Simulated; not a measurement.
# How methods differ on CuOH (SMILES [Cu]O)

CuOH has 3 atoms, charge 0, and is taken as a singlet. SMILES: `[Cu]O`. The shape was relaxed beforehand at r2SCAN/def2-SVP.

```xyz
3

Cu   -1.1286    0.2720   -0.5853
O     0.4115    0.3231    0.2610
H     0.7171   -0.5951    0.3242
```

Quantity: the adiabatic electron affinity (to the doublet anion, shapes relaxed at r2SCAN/def2-SVP, no zero-point term), in eV. The values are calculated.

The electron affinity is E(neutral) − E(anion): positive where the electron is bound.

| level | kind | program | value (eV) | CPU time (all runs) |
| --- | --- | --- | --- | --- |
| HF/def2-TZVPP | Hartree–Fock | unnamed code | 0.58 | 16 s |
| SVWN5/def2-TZVPP | LDA | unnamed code | 0.90 | 4.3 s |
| BLYP/def2-TZVPP | GGA | unnamed code | 0.75 | 10 s |
| r2SCAN/def2-TZVPP | meta-GGA | unnamed code | 0.88 | 11 s |
| wB97M-V/def2-TZVPP | range-separated hybrid | unnamed code | 0.60 | 15 s |
| RPA@PBE/def2-TZVPP | RPA | unnamed code | 0.77 | 22 s |
| MP2/def2-TZVPP | perturbation theory | unnamed code | -2.31 | 22 s |
| CCSD(T)/def2-TZVPP | coupled cluster or CI | unnamed code | 0.13 | 52 s |

The values span -2.31 to 0.90 eV. The coupled-cluster rows rest on a doubtful reference here (large T1 or Brueckner and Hartree–Fock orbitals at odds), and rows may lie in different states. Times are those of the runs behind each value, whatever else they computed, on shared processors: orders of magnitude only.

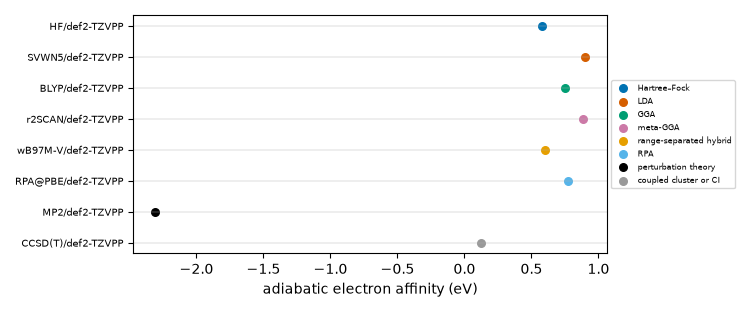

The values of the table, level by level.

Hardware used for the timed runs behind this: one thread of Intel Xeon Platinum 8375C (Ice Lake). The hosts were shared, and the program was a development build.
